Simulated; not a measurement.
# Alpha-Ga2S3 ferroelectric layer monolayer in a perpendicular field

Wanted: the out-of-plane response of the alpha-Ga2S3 ferroelectric layer monolayer. A positive field points along +c.

Program: an electronic-structure code. Level of theory: plane-wave DFT, PBE-D3(BJ), built-in PAW (set soft_1); PAW set soft_1. Results are calculated unless marked as measured.

## Step 1: Starting point

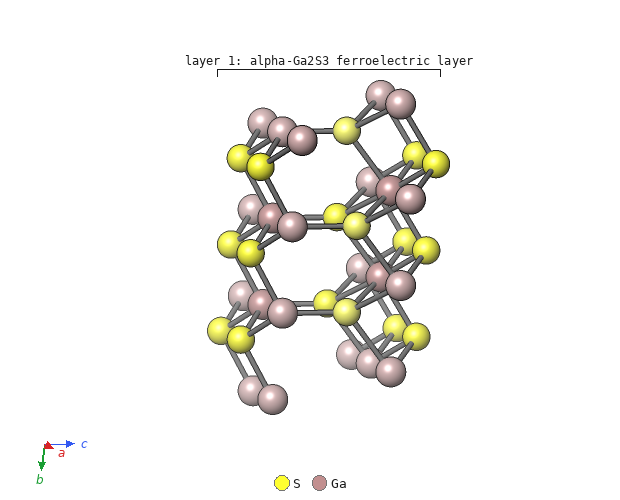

Start, viewed from the side, with the c axis across the page; sulfur yellow, gallium pink. 1×2×1 cells are drawn. Some periodic images of atoms are drawn too.

The cell holds 5 atoms: 3 S and 2 Ga. Its edges and angles: a = 3.650 Å, b = 3.650 Å, c = 43.404 Å, α = 90.0°, β = 90.0°, γ = 120.0°. Vacuum lies along c.

## Step 2: Relaxing the slab

The starting cell is a guess, so the in-plane lattice and the atoms are relaxed first, with the slab cut off from its images along the normal.

Input file input.yaml:

```yaml
crystal:
  lattice:
    - [3.65, 0.0, 0.0]
    - [-1.825, 3.1609927238, 0.0]
    - [0.0, 0.0, 43.4042854862]
  atoms:
    - { symbol: S, position: [0.0, 0.0, 0.4285291139] }
    - { symbol: Ga, position: [0.3333333333, 0.6666666667, 0.454505918] }
    - { symbol: S, position: [0.3333333333, 0.6666666667, 0.5068049013] }
    - { symbol: Ga, position: [0.6666666667, 0.3333333333, 0.5426718865] }
    - { symbol: S, position: [0.0, 0.0, 0.5714708861] }
  periodic: [true, true, false]
kpoints:
  mp_grid: { grid: [12, 12, 1] }
hamiltonian:
  xc: pbe
  dispersion: d3bj
  pseudopotentials: { kind: paw, paw: { folder: soft_1 } }
scf:
  occupations: { method: fermi_dirac, width: 0.05 }
  convergence: { dr2_threshold: 1.0e-09 }
relax:
  f_tol: 0.004
  max_steps: 90
  cell: {}
output:
  write_potential: true
  write_density: true
  volumetric_format: npy
```

Run with:

```
$ dft run input.yaml --threads 2 --pin off --max-ram 3072MiB --backend cpu --events-out ev --progress --plain --runs-dir out
```

Numbers of over 12 decimals in the logs are rounded to 6 here.

The program printed:

```text
Warning: relax.cell: scf.convergence.dr2_threshold = 1e-9 eV is looser than the 1.90418979045e-10 eV advised for a relaxation that steers and ends on the stress (1e-10 eV for each atom of the cell: 5, times the square of relax.cell.stress_2d_tol = 0.05 N/m over 16.2 Å (the atoms' height at the walk's start and 5 Å past either face), 3.086e-2 GPa, over a crystal's default 0.05). What an SCF threshold leaves in a stress goes as its square root, and in the free energy as the threshold itself, and one threshold admits the most on a small cell: [figures from the program's tests cut] Set scf.convergence.dr2_threshold to 1.90418979045e-10 eV or tighter. [rest of the remark cut]
Engine: dft, aarch64-unknown-linux-gnu
Pseudopotentials: kind: paw
Pseudopotential: S, paw, valence charge 6, recommended cutoff 420 eV (normal), soft_1/S.paw
Pseudopotential: Ga, paw, valence charge 13, recommended cutoff 420 eV (normal), soft_1/Ga.paw
Functional definition: PBE
  parameter kappa = 0.804
  parameter beta = 0.066725
  exchange = pbe_x(kappa = kappa, mu = beta*pi^2/3)
  correlation = pbe_c(beta = beta)
Crystal: 5 atoms, lattice volume = 500.782 Å³
Basis set: ecut = 420 eV, 9649 PW (Γ), exchange–correlation on 50×50×600 points (8 copies of the dense FFT grid, shifted against one another)
Bands: 27, of which v1, the nominal top of the filled ones, is band 22 counted from 1 (21 counted from 0)
Symmetry: 6 space group operations
Space group: P3m1 (ITA 156), of the structure as read, at distance tolerance 7.9e-5 Å
k-points: 19 of 144 (time reversal used)
Non-local potential: S, projectors of the file, l = 0: 2, l = 1: 2, l = 2: 1
Non-local potential: Ga, projectors of the file, l = 0: 2, l = 1: 2, l = 2: 3, l = 3: 1
PAW form: soft (Blöchl's): semilocal exchange-correlation on the pseudo side does not see the compensation charge
PAW one-centre angular grid: S, 110 points (default); XC on 64 Gauss nodes
PAW one-centre angular grid: Ga, 590 points (default); XC on 64 Gauss nodes
Initial density: superposition of atomic densities (neutral atoms: chi_scale 0, normalization atom)
Initial wavefunctions: pseudopotential atomic-orbital guess
Functional: x = pbe(κ = 0.804, μ = 0.219515), c = pbe(β = 0.066725)
SCF iter   1: F=—  HF=-10277.157189 eV  |F-HF|=—  |Δ(HF+E_count)|=         —  Δρ=2.24e-2  dr2=3.83e0  ethr=3.10e-3  ⟨swp⟩=15.1  Hψ=4147  notcnv=0
preconditioner: auto → Resta (q_TF=auto, 1.819 Å⁻¹)  ε∞=1.7  [insulator: Δε(μ)=2.296 eV  Ē_g=13.077 eV  σ=0.050 eV  W_gap=1.00  n_scr=24 (ndim 8)  ℏωp=11.0 eV  f_vac=0.765  D(μ)=0.00/eV (n_scr^D=0)  ε∞_Penn≈1.7  vacuum switching on, ρ_ref=1.2e-2 e/Å³]
SCF iter   2: F=—  HF=-10276.826008 eV  |F-HF|=—  |Δ(HF+E_count)|=   3.31e-1  Δρ=1.32e-2  dr2=1.05e1  ethr=3.10e-3  ⟨swp⟩=5.5  Hψ=1527  notcnv=0  defer=15  recentre
preconditioner: auto → LDOS  [metal: Δε(μ)=0.102 eV  Ē_g=13.145 eV  σ=0.050 eV  W_gap=0.45  n_scr=24 (ndim 8)  ℏωp=11.0 eV  f_vac=0.768  D(μ)=1.54/eV (n_scr^D=10)  β→1.0]
SCF iter   3: F=—  HF=-10276.475916 eV  |F-HF|=—  |Δ(HF+E_count)|=   3.50e-1  Δρ=1.21e-2  dr2=1.03e0  ethr=3.10e-3  ⟨swp⟩=4.9  Hψ=1373  notcnv=0
SCF iter   4: F=—  HF=-10276.332925 eV  |F-HF|=—  |Δ(HF+E_count)|=   1.43e-1  Δρ=2.39e-3  dr2=1.56e-1  ethr=2.35e-3  ⟨swp⟩=3.8  Hψ=1015  notcnv=0  defer=12
SCF iter   5: F=—  HF=-10276.309894 eV  |F-HF|=—  |Δ(HF+E_count)|=   2.30e-2  Δρ=1.42e-3  dr2=7.02e-2  ethr=3.54e-4  ⟨swp⟩=5.5  Hψ=1497  notcnv=0  defer=9
SCF iter   6: F=—  HF=-10276.297761 eV  |F-HF|=—  |Δ(HF+E_count)|=   1.21e-2  Δρ=4.70e-4  dr2=3.85e-3  ethr=1.60e-4  ⟨swp⟩=4.3  Hψ=1005  notcnv=0  defer=11
SCF iter   7: F=—  HF=-10276.297552 eV  |F-HF|=—  |Δ(HF+E_count)|=   2.09e-4  Δρ=2.33e-4  dr2=3.06e-4  ethr=8.75e-6  ⟨swp⟩=3.0  Hψ=1028  notcnv=0  defer=11
SCF iter   8: F=—  HF=-10276.297609 eV  |F-HF|=—  |Δ(HF+E_count)|=   5.73e-5  Δρ=9.90e-5  dr2=1.43e-4  ethr=6.95e-7  ⟨swp⟩=3.5  Hψ=1090  notcnv=0  defer=11
SCF iter   9: F=—  HF=-10276.297619 eV  |F-HF|=—  |Δ(HF+E_count)|=   1.02e-5  Δρ=3.54e-5  dr2=8.54e-5  ethr=3.25e-7  ⟨swp⟩=2.3  Hψ=702  notcnv=0  defer=11
SCF iter  10: F=—  HF=-10276.297571 eV  |F-HF|=—  |Δ(HF+E_count)|=   4.79e-5  Δρ=1.44e-5  dr2=3.83e-6  ethr=1.94e-7  ⟨swp⟩=1.9  Hψ=605  notcnv=0  defer=11
SCF iter  11: F=—  HF=-10276.297552 eV  |F-HF|=—  |Δ(HF+E_count)|=   1.89e-5  Δρ=5.15e-6  dr2=1.43e-7  ethr=8.72e-9  ⟨swp⟩=2.7  Hψ=968  notcnv=0  defer=11
SCF iter  12: F=—  HF=-10276.297552 eV  |F-HF|=—  |Δ(HF+E_count)|=   1.20e-7  Δρ=1.79e-6  dr2=1.42e-8  ethr=3.24e-10  ⟨swp⟩=3.2  Hψ=1191  notcnv=0  defer=11
SCF iter  13: F=—  HF=-10276.297552 eV  |F-HF|=—  |Δ(HF+E_count)|=   2.36e-8  Δρ=6.43e-7  dr2=1.95e-9  ethr=3.24e-11  ⟨swp⟩=3.1  Hψ=1116  notcnv=0  defer=11
SCF iter  14: F=-10276.297552 eV  HF=-10276.297552 eV  |F-HF|=1.33e-10  |Δ(HF+E_count)|=   4.73e-9  Δρ=2.38e-7  dr2=7.47e-10  ethr=2.27e-12  ⟨swp⟩=11.7  Hψ=4311  notcnv=0
SCF 1 converged in 14 iterations: F = -10276.297552 eV  dr2 = 7.47e-10
  greatest PAW one-centre occupation: 0.996 electrons in one spin orbital (limit 2), on the Ga atom at site 3 (counted from 0), in its partial waves of l = 2
relax step   1: F+E_penalty+E_count = -10276.29755234 eV  Δ(F+E_penalty+E_count) = +0.000e0 eV  max|allowed force component| = 1.054e0 eV/Å  Δτ_max = 0.0000 Å  P = -3.404 N/m  Ω = 500.782 Å³  fix = [c, alpha, beta]  reactions: c +0.000 N/m  (14 SCF iters, accepted)
Crystal: 5 atoms, lattice volume = 501.287 Å³
Basis set: ecut = 420 eV, 9673 PW (Γ), exchange–correlation on 50×50×600 points (8 copies of the dense FFT grid, shifted against one another)
Initial density: handed on by an earlier stage of this run
Initial wavefunctions: those handed on with the density
iter 1 solved again at ethr=1.62e-4 eV; its pass at ethr=3.10e-3 eV (dr2=7.11e-2 eV) is discarded
SCF iter   1: F=—  HF=-10276.422557 eV  |F-HF|=—  |Δ(HF+E_count)|=         —  Δρ=5.29e-3  dr2=7.95e-2  ethr=1.62e-4  ⟨swp⟩=2.6  Hψ=4103  notcnv=0
preconditioner: auto → Resta (q_TF=auto, 1.819 Å⁻¹)  ε∞=1.6  [insulator: Δε(μ)=1.640 eV  Ē_g=13.678 eV  σ=0.050 eV  W_gap=1.00  n_scr=24 (ndim 8)  ℏωp=11.0 eV  f_vac=0.779  D(μ)=0.00/eV (n_scr^D=0)  ε∞_Penn≈1.6  vacuum switching on, ρ_ref=1.4e-2 e/Å³]
SCF iter   2: F=—  HF=-10276.411737 eV  |F-HF|=—  |Δ(HF+E_count)|=   1.08e-2  Δρ=2.34e-3  dr2=2.02e-2  ethr=1.62e-4  ⟨swp⟩=4.9  Hψ=1354  notcnv=0  defer=2
SCF iter   3: F=—  HF=-10276.411422 eV  |F-HF|=—  |Δ(HF+E_count)|=   3.15e-4  Δρ=1.29e-3  dr2=1.43e-2  ethr=4.59e-5  ⟨swp⟩=3.8  Hψ=895  notcnv=0  defer=2
[...]
SCF iter   5: F=—  HF=-10276.439356 eV  |F-HF|=—  |Δ(HF+E_count)|=   5.32e-5  Δρ=1.08e-4  dr2=5.70e-5  ethr=1.33e-6  ⟨swp⟩=2.2  Hψ=830  notcnv=0  defer=2
SCF iter   6: F=—  HF=-10276.439330 eV  |F-HF|=—  |Δ(HF+E_count)|=   2.56e-5  Δρ=4.74e-5  dr2=8.92e-6  ethr=1.29e-7  ⟨swp⟩=2.3  Hψ=898  notcnv=0  defer=2
SCF iter   7: F=—  HF=-10276.439331 eV  |F-HF|=—  |Δ(HF+E_count)|=   5.93e-7  Δρ=1.48e-5  dr2=1.80e-6  ethr=2.03e-8  ⟨swp⟩=2.9  Hψ=940  notcnv=0  defer=2
SCF iter   8: F=—  HF=-10276.439313 eV  |F-HF|=—  |Δ(HF+E_count)|=   1.79e-5  Δρ=4.07e-6  dr2=6.19e-8  ethr=4.10e-9  ⟨swp⟩=3.0  Hψ=1056  notcnv=0  defer=2
SCF iter   9: F=—  HF=-10276.439313 eV  |F-HF|=—  |Δ(HF+E_count)|=   2.35e-8  Δρ=1.46e-6  dr2=8.54e-9  ethr=1.41e-10  ⟨swp⟩=2.9  Hψ=1121  notcnv=0  defer=2
SCF iter  10: F=-10276.439313 eV  HF=-10276.439313 eV  |F-HF|=3.64e-11  |Δ(HF+E_count)|=  6.15e-10  Δρ=3.26e-7  dr2=7.05e-10  ethr=2.27e-12  ⟨swp⟩=10.6  Hψ=5048  notcnv=0
SCF 3 converged in 10 iterations: F = -10276.439313 eV  dr2 = 7.05e-10
relax step   3: F+E_penalty+E_count = -10276.43931273 eV  Δ(F+E_penalty+E_count) = -2.934e-2 eV  max|allowed force component| = 9.889e-2 eV/Å  Δτ_max = 0.0499 Å  P = -0.669 N/m  Ω = 493.333 Å³  energy of the carried Pulay correction = +3.119e-4 eV  fix = [c, alpha, beta]  reactions: c -0.000 N/m  (10 SCF iters, accepted)
[...]
relax step   4: F+E_penalty+E_count = -10276.44214855 eV  Δ(F+E_penalty+E_count) = -2.836e-3 eV  max|allowed force component| = 2.941e-2 eV/Å  Δτ_max = 0.0084 Å  P = -0.080 N/m  Ω = 489.122 Å³  energy of the carried Pulay correction = +4.904e-4 eV  fix = [c, alpha, beta]  reactions: c -0.000 N/m  (9 SCF iters, accepted)
[...]
relax step   5: F+E_penalty+E_count = -10276.44199661 eV  Δ(F+E_penalty+E_count) = +1.519e-4 eV  max|allowed force component| = 7.335e-2 eV/Å  Δτ_max = 0.0053 Å  P = -0.099 N/m  Ω = 488.628 Å³  energy of the carried Pulay correction = +5.114e-4 eV  fix = [c, alpha, beta]  (9 SCF iters, rejected (line search))
[...]
relax step   6: F+E_penalty+E_count = -10276.44230875 eV  Δ(F+E_penalty+E_count) = -1.602e-4 eV  max|allowed force component| = 6.845e-3 eV/Å  Δτ_max = 0.0027 Å  P = -0.016 N/m  Ω = 488.548 Å³  energy of the carried Pulay correction = +5.147e-4 eV  fix = [c, alpha, beta]  reactions: c -0.000 N/m  (8 SCF iters, accepted)
[...]
relax step   7: F+E_penalty+E_count = -10276.44231456 eV  Δ(F+E_penalty+E_count) = -5.809e-6 eV  max|allowed force component| = 1.282e-3 eV/Å  Δτ_max = 0.0003 Å  P = -0.002 N/m  Ω = 488.464 Å³  energy of the carried Pulay correction = +5.183e-4 eV  fix = [c, alpha, beta]  reactions: c -0.000 N/m  (6 SCF iters, accepted)
Initial wavefunctions: pseudopotential atomic-orbital guess (no wavefunctions were taken with the density)
iter 1 solved again at ethr=7.43e-6 eV; its pass at ethr=3.10e-3 eV (dr2=3.27e-3 eV) is discarded
SCF iter   1: F=—  HF=-10276.441825 eV  |F-HF|=—  |Δ(HF+E_count)|=         —  Δρ=2.00e-5  dr2=1.43e-6  ethr=7.43e-6  ⟨swp⟩=3.7  Hψ=6056  notcnv=0
eigensolver tolerance schedule: the retry pair's looser diagonalisation over-reported the residual by 2282.45 of it (diagonalisation noise at an unbounded share of the residual, at the tolerance the schedule requests for it); recorded, not acted on — ethr = c·dr2/N_el stays at c = 1.0e-1
SCF iter   2: F=—  HF=-10276.441793 eV  |F-HF|=—  |Δ(HF+E_count)|=   3.16e-5  Δρ=1.54e-5  dr2=2.58e-6  ethr=3.26e-9  ⟨swp⟩=5.0  Hψ=1920  notcnv=0
SCF iter   3: F=—  HF=-10276.441793 eV  |F-HF|=—  |Δ(HF+E_count)|=   1.31e-7  Δρ=8.74e-6  dr2=2.40e-6  ethr=3.26e-9  ⟨swp⟩=3.1  Hψ=831  notcnv=0
SCF iter   4: F=—  HF=-10276.441793 eV  |F-HF|=—  |Δ(HF+E_count)|=   1.64e-7  Δρ=4.60e-6  dr2=8.14e-7  ethr=3.26e-9  ⟨swp⟩=2.2  Hψ=594  notcnv=0
SCF iter   5: F=—  HF=-10276.441793 eV  |F-HF|=—  |Δ(HF+E_count)|=   7.93e-8  Δρ=1.67e-6  dr2=1.47e-8  ethr=1.85e-9  ⟨swp⟩=1.8  Hψ=598  notcnv=0
SCF iter   6: F=—  HF=-10276.441793 eV  |F-HF|=—  |Δ(HF+E_count)|=   2.03e-9  Δρ=9.57e-7  dr2=7.66e-9  ethr=3.35e-11  ⟨swp⟩=3.4  Hψ=1104  notcnv=0
SCF iter   7: F=-10276.441793 eV  HF=-10276.441793 eV  |F-HF|=4.09e-10  |Δ(HF+E_count)|=   2.15e-9  Δρ=1.71e-7  dr2=2.25e-10  ethr=2.27e-12  ⟨swp⟩=15.0  Hψ=5407  notcnv=0
SCF 8 converged in 7 iterations: F = -10276.441793 eV  dr2 = 2.25e-10
relax step   8: F+E_penalty+E_count = -10276.44179288 eV  Δ(F+E_penalty+E_count) = +5.217e-4 eV  max|allowed force component| = 1.295e-3 eV/Å  Δτ_max = 0.0000 Å  P = -0.001 N/m  Ω = 488.464 Å³  fix = [c, alpha, beta]  reactions: c -0.000 N/m  stress off target by 1.26e-3 N/m on what of the cell is left free  SCF on the basis re-selected at this cell (its energy is not comparable with the rows above)  (7 SCF iters)
basis re-selected at this cell: Δ(F+E_penalty+E_count) = +5.217e-4 eV, ΔP = +0.001 N/m vs the last step (what re-selecting the basis moved, of the pressure what is left beyond the Pulay correction that the steps carried, after the strain that the cell walked since its last selection, with what the two solves' SCF thresholds leave and, on support functions, any second-order correction that the steps lacked; it is no m [...]
SCF converged after 7 iterations
Free energy (F): -10276.441793 eV
Harris-Foulkes:  -10276.441793 eV  (|F-HF|=4.09e-10)
Internal energy: -10276.441793 eV  (E = F + TS)
E sigma→0 (E₀):  -10276.441793 eV
Fermi energy:    -5.146102 eV
--- Per-component energies (eV) ---
  E_band       = -685.311168
  E_kinetic    = 539.632249
  E_local      = -133490.871308  (includes V_loc(G=0)·N_el)
  E_nonlocal   = -78.293260
  E_hartree    = 66778.072733
  E_xc         = -391.610148
  E_vxc        = -357.941573  (∫ρ·V_xc dr)
  E_paw        = -5814.950428  (= ΣΔE_a)
  E_vpaw       = -853.983076  (= ΣTr[D̂ρ^β])
  E_aug_tail   = -0.000446  (compensation charges beyond the density's cutoff)
  E_ewald      = 62182.786152
  E_disp       = -1.207336  (pairwise vdW)
  E_smearing   = -0.000000  (= −TS)
  E_closure    = 0.000000  (closes the sum)
  Σ components = -10276.441793   (vs F -10276.441793, Δ=0.00e0)
--- Forces (eV/Å), atoms counted from 1 ---
  atom   1  S      0.00000000     0.00000000     0.00047237
  atom   2  Ga     0.00000000     0.00000000    -0.00129474
  atom   3  S      0.00000000     0.00000000     0.00103605
  atom   4  Ga     0.00000000     0.00000000    -0.00018698
  atom   5  S      0.00000000     0.00000000    -0.00002468
  max |Σ_I F_I| component: 2.02e-6 eV/Å
--- 2D stress c σ (N/m, compression-positive) ---
       -0.001260      -0.000000       0.000000
       -0.000000      -0.001260      -0.000000
        0.000000      -0.000000      -0.000000
  P = ½ c Tr σ = -0.0013 N/m
--- Band table (eV; the first three rows and the last of 19) ---
  k-point 0: bands = [... 18 lower, -6.3807, -6.3807, -6.2698, -6.2698, -4.2990, -2.9627, -1.5578, -1.1511, ... 1 higher]
  k-point 1: bands = [... 18 lower, -6.9394, -6.6807, -6.4379, -6.1160, -3.9130, -2.6534, -1.4824, -1.1425, ... 1 higher]
  k-point 2: bands = [... 18 lower, -7.2684, -7.1041, -6.8524, -6.0726, -3.4138, -2.5556, -1.7553, -0.7712, ... 1 higher]
  k-point 18: bands = [... 18 lower, -8.8524, -8.5253, -7.9887, -6.4804, -3.5428, -2.7801, -1.3261, -0.3797, ... 1 higher]
  the weakly bound empty levels are not read free of the cell's end (no_gap_told)
--- Relaxed structure (7 steps of the walk, 6 accepted, 1 SCFs on fresh bases) ---
  F+E_penalty+E_count = -10276.44179288 eV   max|allowed force component| = 1.295e-3 eV/Å   (the final SCF, on the basis selected at the relaxed cell)
  cell:  # Å, volume = 488.4643 Å³
    - [3.604830, 0, 0]
    - [-1.802415, 3.121874, 0]
    - [0, 0, 43.4042854862]
  atoms:
    - { symbol: S, position: [-1.480297366145334e-17, -3.330669073907781e-17, 0.431360] }
    - { symbol: Ga, position: [0.333333, 0.666667, 0.455808] }
    - { symbol: S, position: [0.333333, 0.666667, 0.506555] }
    - { symbol: Ga, position: [0.666667, 0.333333, 0.541924] }
    - { symbol: S, position: [-1.480297366145334e-17, -3.330669073907781e-17, 0.568336] }
```

Wall time 90 s (2 threads of Arm Neoverse V2, shared host); peak memory 0.69 GiB; 3 min of CPU time.

The steps of the relaxation:

| step | energy less that of the first step (eV) | largest force component (eV/Å) | volume (Å³) |
| --- | --- | --- | --- |
| 1 | 0.0000 | 1.0537 | 500.78 |
| 2 | -0.1124 | 0.5832 | 501.29 |
| 3 | -0.1418 | 0.0989 | 493.33 |
| 4 | -0.1446 | 0.0294 | 489.12 |
| 5 | -0.1444 | 0.0733 | 488.63 |
| 6 | -0.1448 | 0.0068 | 488.55 |
| 7 | -0.1448 | 0.0013 | 488.46 |
| 8* | -0.1442 | 0.0013 | 488.46 |

Relaxation steps marked * repeat the geometry before them on a plane-wave basis chosen anew for their cell, so energy and pressure can jump there. Relaxation step 5 was tried and not accepted.

The run keeps the 6 symmetry operations that it works with, so distortions that break them were not tested.

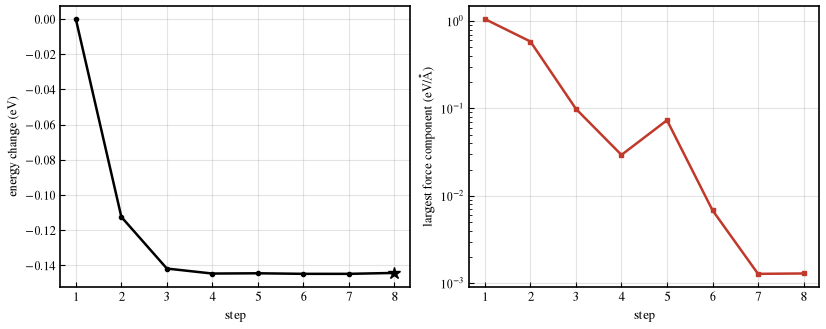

Energy and largest force along the relaxation. Stars mark steps on a basis chosen anew.

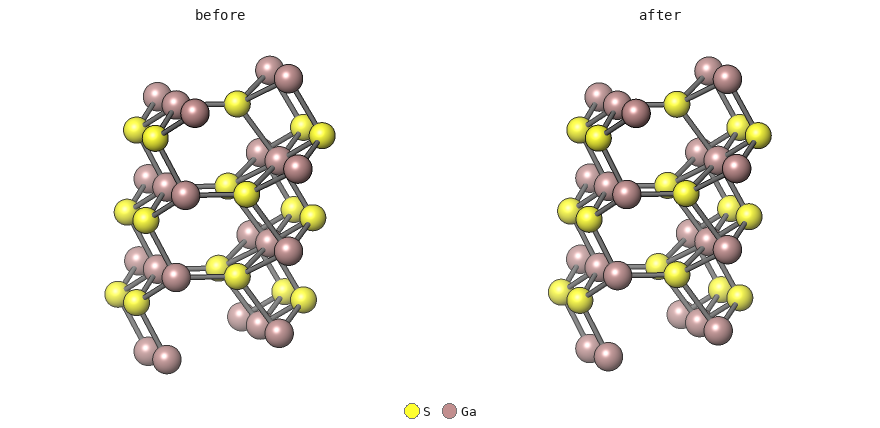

The structure before and after the relaxation, drawn at the same scale.

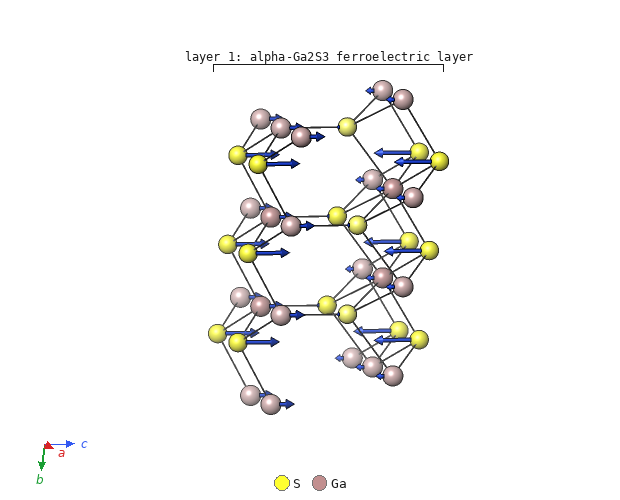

Displacements in the relaxation, exaggerated, measured against the changing cell; the longest in the cell stands for 0.14 Å. 1×2×1 cells are drawn. Some periodic images of atoms are drawn too.

| cell as run | before | after | change |
| --- | --- | --- | --- |
| a (Å) | 3.650 | 3.605 | -1.2 % |
| b (Å) | 3.650 | 3.605 | -1.2 % |

The atoms that moved most (Å, along periodic axes as changes of fractional coordinates times the final cell, across vacuum about the mean position):

| atom | dx | dy | dz | length |
| --- | --- | --- | --- | --- |
| S5 | 0.000 | 0.000 | -0.136 | 0.136 |
| S1 | 0.000 | 0.000 | 0.123 | 0.123 |
| Ga2 | 0.000 | 0.000 | 0.057 | 0.057 |
| Ga4 | 0.000 | 0.000 | -0.032 | 0.032 |
| S3 | 0.000 | 0.000 | -0.011 | 0.011 |

The relaxed structure:

```xyz
5
Lattice="3.6048 0.0000 0.0000 -1.8024 3.1219 0.0000 0.0000 0.0000 43.4043" Properties=species:S:1:pos:R:3
S     0.0000    0.0000   18.7229
Ga    0.0000    2.0812   19.7840
S     0.0000    2.0812   21.9866
Ga    1.8024    1.0406   23.5218
S     0.0000    0.0000   24.6682
```

The lattice constant a goes from 3.650 to 3.605 Å.

(Continued in part 2 of 2.)

[Logs are printed without paths, hosts, clocks, repeated set-up lines and the standing remarks that a program may print on its own settings, such as how far it seeks lower states.]

[Hosts, paths, dates, database ids (printed as entryN), source tags and the programs' standing remarks are cut or masked in the printed files.]

[Maps of the electrostatic potential energy from the program leave out the sawtooth potential of an applied field or a dipole correction, so their vacuum need not be flat; planar profiles and work functions include it.]
